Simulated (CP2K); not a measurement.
# BI3 (boron triiodide): PBE/DZVP-MOLOPT-SR-GTH (core potential)

What is the vertical ionisation energy of BI3 (boron triiodide) at PBE/DZVP-MOLOPT-SR-GTH (core potential)? 

The calculation is run with CP2K 2026.2.

## 1. The system as given

BI3 has 4 atoms, charge 0, and is taken as a singlet. As SMILES, `IB(I)I`. Geometry: relaxed at PBE0-D4/def2-TZVP.

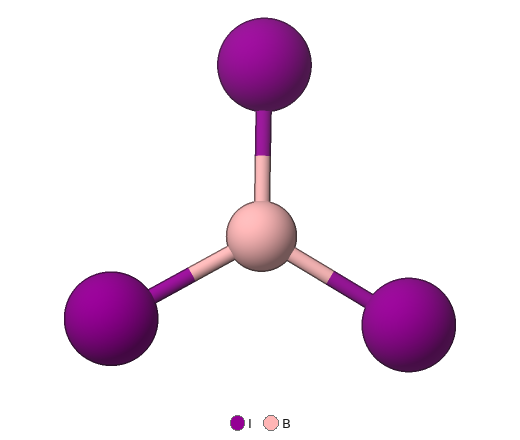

Viewed from a chosen angle; iodine purple, boron pink.

## 2. A single-point energy at PBE/DZVP-MOLOPT-SR-GTH (core potential)

File gas.inp:

```
&global
  project gas
  run_type ENERGY
  print_level MEDIUM
&end global
&force_eval
  method Quickstep
  &dft
    basis_set_file_name BASIS_MOLOPT
    potential_file_name GTH_POTENTIALS
    &qs
      method GPW
      eps_default 1.0E-10
    &end qs
    &mgrid
      cutoff 400
      rel_cutoff 50
      ngrids 4
    &end mgrid
    &poisson
      periodic NONE
      poisson_solver MULTIPOLE
    &end poisson
    &scf
      scf_guess ATOMIC
      eps_scf 1.0E-06
      max_scf 40
      &ot
        minimizer CG
        preconditioner FULL_SINGLE_INVERSE
      &end ot
      &outer_scf
        eps_scf 1.0E-06
        max_scf 5
      &end outer_scf
    &end scf
    &xc
      &xc_functional PBE
      &end xc_functional
    &end xc
    &print
      &moments
        periodic F
        reference COM
        max_moment 1
      &end moments
      &mo_cubes
        nlumo 5
        nhomo -1
        write_cube F
      &end mo_cubes
      &hirshfeld OFF
      &end hirshfeld
    &end print
  &end dft
  &subsys
    &cell
      abc 10.2 9.3 10.2
      periodic NONE
    &end cell
    &coord
      I     -1.308500    -0.295200     1.615600
      B      0.013900    -0.015100    -0.005100
      I      1.876800    -1.006300    -0.030300
      I     -0.526500     1.256300    -1.600500
    &end coord
    &topology
      &center_coordinates
      &end center_coordinates
    &end topology
    &kind I
      basis_set DZVP-MOLOPT-SR-GTH-q7
      potential GTH-PBE-q7
    &end kind
    &kind B
      basis_set DZVP-MOLOPT-SR-GTH-q3
      potential GTH-PBE-q3
    &end kind
  &end subsys
&end force_eval
```

On the command line:

```console
$ OMP_NUM_THREADS=1 cp2k.psmp gas.inp > gas.out
```

The program printed:

```text
CP2K| version string:                                       CP2K version 2026.2
 CP2K| Input file name                                                   gas.inp

 GLOBAL| Basis set file name                                        BASIS_MOLOPT
 GLOBAL| Potential file name                                      GTH_POTENTIALS
 GLOBAL| Coordinate file name                                      __STD_INPUT__
 GLOBAL| Method name                                                        CP2K
 GLOBAL| Project name                                                        gas
 GLOBAL| Run type                                                         ENERGY
 GLOBAL| FFT library                                                       FFTW3
 GLOBAL| Diagonalization library                                       ScaLAPACK
 GLOBAL| Global print level                                               MEDIUM
 GLOBAL| Total number of message passing processes                             1
 GLOBAL| Number of threads for this process                                    1
 GLOBAL| CPU model name                                                  UNKNOWN

 CELL| Volume [angstrom^3]:                                           967.572000
 CELL| Vector a [angstrom]:      10.200     0.000     0.000   |a| =    10.200000
 CELL| Vector b [angstrom]:       0.000     9.300     0.000   |b| =     9.300000
 CELL| Vector c [angstrom]:       0.000     0.000    10.200   |c| =    10.200000
 CELL| Angle (b,c), alpha [degree]:                                    90.000000
 CELL| Angle (a,c), beta  [degree]:                                    90.000000
 CELL| Angle (a,b), gamma [degree]:                                    90.000000
 CELL| Numerically orthorhombic:                                             YES
 CELL| Periodicity                                                          NONE

 GENERATE|  Preliminary Number of Bonds generated:                             0
 GENERATE|  Achieved consistency in connectivity generation.

 PW_GRID| Information for grid number                                          1
 PW_GRID| Cutoff [a.u.]                                                     30.6
 PW_GRID| spherical cutoff:                                                   NO
 PW_GRID|   Bounds   1              0      49                Points:          50
 PW_GRID|   Bounds   2              0      49                Points:          50
 PW_GRID|   Bounds   3              0      49                Points:          50
 PW_GRID| Volume element (a.u.^3)  0.5224E-01     Volume (a.u.^3)      6529.4996
 PW_GRID| Grid span                                                    HALFSPACE

 DFT| Spin restricted Kohn-Sham (RKS) calculation                            RKS
 DFT| Multiplicity                                                             1
 DFT| Number of spin states                                                    1
 DFT| Charge                                                                   0
 DFT| Self-interaction correction (SIC)                                       NO
 DFT| Cutoffs: density                                              1.000000E-10
 DFT|          gradient                                             1.000000E-10
 DFT|          tau                                                  1.000000E-10
 DFT|          cutoff_smoothing_range                               0.000000E+00
 DFT| XC density smoothing                                                  NONE
 DFT| XC derivatives                                                          PW

 FUNCTIONAL| PBE:

 QS| Method:                                                                 GPW
 QS| Density plane wave grid type                        NON-SPHERICAL FULLSPACE
 QS| Number of grid levels:                                                    4
 QS| Density cutoff [a.u.]:                                                200.0
 QS| Multi grid cutoff [a.u.]: 1) grid level                               200.0
 QS|                           2) grid level                                66.7
 QS|                           3) grid level                                22.2
 QS|                           4) grid level                                 7.4
 QS| Grid level progression factor:                                          3.0
 QS| Relative density cutoff [a.u.]:                                        25.0
 QS| Interaction thresholds: eps_pgf_orb:                                1.0E-05
 QS|                         eps_filter_matrix:                          0.0E+00
 QS|                         eps_core_charge:                            1.0E-12
 QS|                         eps_rho_gspace:                             1.0E-10
 QS|                         eps_rho_rspace:                             1.0E-10
 QS|                         eps_gvg_rspace:                             1.0E-05
 QS|                         eps_ppl:                                    1.0E-02
 QS|                         eps_ppnl:                                   1.0E-07

 ATOMIC KIND INFORMATION

  1. Atomic kind: I                                     Number of atoms:       3

     Orbital Basis Set                                     DZVP-MOLOPT-SR-GTH-q7

       Number of orbital shell sets:                                           1
       Number of orbital shells:                                               5
       Number of primitive Cartesian functions:                                5
[... 120 lines left out ...]
  Step     Update method      Time    Convergence         Total energy    Change
[... 1 line left out ...]
  Decoupling Energy:                                               0.0024447509
[... 1 line left out ...]
  Decoupling Energy:                                               0.0003055233
[... 1 line left out ...]
  Decoupling Energy:                                               0.0002427690
[... 1 line left out ...]
  Decoupling Energy:                                               0.0007465752
[... 1 line left out ...]
  Decoupling Energy:                                               0.0005502368
[... 1 line left out ...]
  Decoupling Energy:                                               0.0001035965
[... 1 line left out ...]
  Decoupling Energy:                                               0.0000958582
[... 1 line left out ...]
  Decoupling Energy:                                               0.0000347788
[... 1 line left out ...]
  Decoupling Energy:                                               0.0000352435
[... 1 line left out ...]
  Decoupling Energy:                                               0.0000179576
[... 1 line left out ...]
  Decoupling Energy:                                               0.0000113872
[... 1 line left out ...]
  Decoupling Energy:                                               0.0000004371
[... 1 line left out ...]
  Decoupling Energy:                                               0.0000001866
[... 1 line left out ...]
  Decoupling Energy:                                               0.0000044114
[... 1 line left out ...]
  Decoupling Energy:                                               0.0000018373
[... 1 line left out ...]
  Decoupling Energy:                                               0.0000010203
[... 1 line left out ...]
  Decoupling Energy:                                               0.0000008593
[... 1 line left out ...]
  Decoupling Energy:                                               0.0000009277
[... 1 line left out ...]
  Decoupling Energy:                                               0.0000008859
[... 1 line left out ...]
  Decoupling Energy:                                               0.0000009108
[... 1 line left out ...]
  Decoupling Energy:                                               0.0000009292
[... 1 line left out ...]
  Decoupling Energy:                                               0.0000010490
[... 1 line left out ...]
  Decoupling Energy:                                               0.0000011060
[... 1 line left out ...]
  Decoupling Energy:                                               0.0000010857
[... 1 line left out ...]
  Decoupling Energy:                                               0.0000010906
[... 1 line left out ...]
  Decoupling Energy:                                               0.0000010710
[... 1 line left out ...]
  Decoupling Energy:                                               0.0000010698
[... 1 line left out ...]
  Decoupling Energy:                                               0.0000011217
[... 1 line left out ...]
  Decoupling Energy:                                               0.0000011353
[... 1 line left out ...]
  Decoupling Energy:                                               0.0000011499
[... 1 line left out ...]
  Decoupling Energy:                                               0.0000011454
[... 1 line left out ...]
  Decoupling Energy:                                               0.0000011151
[... 1 line left out ...]
  Decoupling Energy:                                               0.0000011146
[... 1 line left out ...]
  Decoupling Energy:                                               0.0000011226
[... 1 line left out ...]
  Decoupling Energy:                                               0.0000011240
[... 1 line left out ...]
  Decoupling Energy:                                               0.0000011281
[... 1 line left out ...]
  Decoupling Energy:                                               0.0000011274
[... 1 line left out ...]
  Decoupling Energy:                                               0.0000011277
     - OT LS       0.19E+00    1.2                      -37.2334351899
  Decoupling Energy:                                               0.0000011279
    20 OT CG       0.19E+00    1.9     0.00001572       -37.2334351966 -4.51E-08
  Decoupling Energy:                                               0.0000011268
     - OT LS       0.14E+00    1.2                      -37.2334352067
  Decoupling Energy:                                               0.0000011270
    21 OT CG       0.14E+00    1.9     0.00001202       -37.2334352077 -1.11E-08
  Decoupling Energy:                                               0.0000011298
     - OT LS       0.12E+00    1.2                      -37.2334352127
  Decoupling Energy:                                               0.0000011293
    22 OT CG       0.12E+00    1.9     0.00000630       -37.2334352130 -5.27E-09
  Decoupling Energy:                                               0.0000011289
     - OT LS       0.17E+00    1.2                      -37.2334352149
  Decoupling Energy:                                               0.0000011288
    23 OT CG       0.17E+00    1.9     0.00000469       -37.2334352151 -2.09E-09
  Decoupling Energy:                                               0.0000011290
     - OT LS       0.92E-01    1.2                      -37.2334352152
  Decoupling Energy:                                               0.0000011289
    24 OT CG       0.92E-01    1.9     0.00000285       -37.2334352157 -6.26E-10
  Decoupling Energy:                                               0.0000011288
     - OT LS       0.14E+00    1.2                      -37.2334352160
  Decoupling Energy:                                               0.0000011287
    25 OT CG       0.14E+00    1.9     0.00000140       -37.2334352160 -3.67E-10
  Decoupling Energy:                                               0.0000011287
     - OT LS       0.15E+00    1.1                      -37.2334352161
  Decoupling Energy:                                               0.0000011288
    26 OT CG       0.15E+00    1.8     0.00000096       -37.2334352161 -9.20E-11

  *** SCF run converged in    26 steps ***

  Electronic density on regular grids:        -24.0000000000        0.0000000000
  Core density on regular grids:               23.9999999948       -0.0000000052
  Total charge density on r-space grids:       -0.0000000052
  Total charge density g-space grids:          -0.0000000052

  Overlap energy of the core charge distribution:               0.00000018690338
  Self energy of the core charge distribution:                -80.10932182433804
  Core Hamiltonian energy:                                     16.71440640571607
  Hartree energy:                                              33.92954293497954
  Exchange-correlation energy:                                 -7.76806291939840

  Total energy:                                               -37.23343521613744

  outer SCF iter =    1 RMS gradient =   0.96E-06 energy =        -37.2334352161
  outer SCF loop converged in   1 iterations or   51 steps

 !-----------------------------------------------------------------------------!
                     Mulliken Population Analysis

 #  Atom  Element  Kind  Atomic population                           Net charge
       1     I        1          6.954190                              0.045810
       2     B        2          3.142239                             -0.142239
       3     I        1          6.951019                              0.048981
       4     I        1          6.952552                              0.047448
 # Total charge                             24.000000                  0.000000

 !-----------------------------------------------------------------------------!

 ELECTRIC/MAGNETIC MOMENTS
  Reference Point [Bohr]              9.12696604      8.52253714      9.61375949
  Charges
    Electronic=    -24.00000000    Core=    24.00000000    Total=     0.00000000
  Dipoles are based on the traditional operator.
  Dipole moment [Debye]
    X=  0.4019203E-01 Y=  0.1380382E-02 Z= -0.9284291E-02  Total=      0.0412735

  Eigenvalues of the occupied subspace spin            1
 ---------------------------------------------
      -0.68063185     -0.63994876     -0.63976051     -0.42866112
      -0.33944233     -0.33932134     -0.29672607     -0.24713927
      -0.24698398     -0.24532579     -0.24508726     -0.22000260
 Fermi Energy [eV] :   -5.986575

  Using OT eigensolver for additional unoccupied orbitals spin            1
  Lowest Eigenvalues of the unoccupied subspace spin            1
 -----------------------------------------------------
 OT| Eigensolver reached convergence in 89 iterations
      -0.11043832     -0.05869109      0.00455194      0.00471261
       0.17294849

 HOMO - LUMO gap [eV] :    2.981396

 ENERGY| Total FORCE_EVAL ( QS ) energy [hartree]            -37.233435216137444

 MEMORY| Estimated peak process memory [MiB]                                 794

 -------------------------------------------------------------------------------
 ----                             MULTIGRID INFO                            ----
 -------------------------------------------------------------------------------
 count for grid        1:           1742          cutoff [a.u.]          200.00
 count for grid        2:           4068          cutoff [a.u.]           66.67
 count for grid        3:           2014          cutoff [a.u.]           22.22
 count for grid        4:            682          cutoff [a.u.]            7.41
 total gridlevel count  :           8506

 -------------------------------------------------------------------------------
 -                                                                             -
 -                                T I M I N G                                  -
 -                                                                             -
 -------------------------------------------------------------------------------
 SUBROUTINE                       CALLS  ASD         SELF TIME        TOTAL TIME
                                MAXIMUM       AVERAGE  MAXIMUM  AVERAGE  MAXIMUM
 CP2K                                 1  1.0    0.139    0.139   79.908   79.908
 qs_energies                          1  2.0    0.000    0.000   79.211   79.211
 scf_env_do_scf                       1  3.0    0.000    0.000   78.130   78.130
 scf_env_do_scf_inner_loop           51  4.0    0.004    0.004   76.383   76.383
 qs_ks_update_qs_env                 52  5.0    0.000    0.000   65.275   65.275
 rebuild_ks_matrix                   51  6.0    0.000    0.000   65.272   65.272
 qs_ks_build_kohn_sham_matrix        51  7.0    0.006    0.006   65.272   65.272
 qs_vxc_create                       51  8.0    0.001    0.001   55.182   55.182
 xc_rho_set_and_dset_create          51 10.0    0.620    0.620   43.176   43.176
 fft_wrap_pw1pw2                    648 10.1    0.012    0.012   38.892   38.892
 fft_wrap_pw1pw2_200                414 11.7    0.129    0.129   37.285   37.285
 xc_vxc_pw_create                    26  9.0    0.289    0.289   33.987   33.987
 xc_functional_eval                  51 11.0    0.000    0.000   28.365   28.365
 pbe_lda_eval                        51 12.0   28.364   28.364   28.364   28.364
 fft3d_s                            649 12.0   24.961   24.961   24.975   24.975
 -------------------------------------------------------------------------------

 -------------------------------------------------------------------------------
```

It took 80 s on 1 thread of Arm Neoverse N1, shared host; peak memory 0.78 GiB.

[end of part 1 of 2]
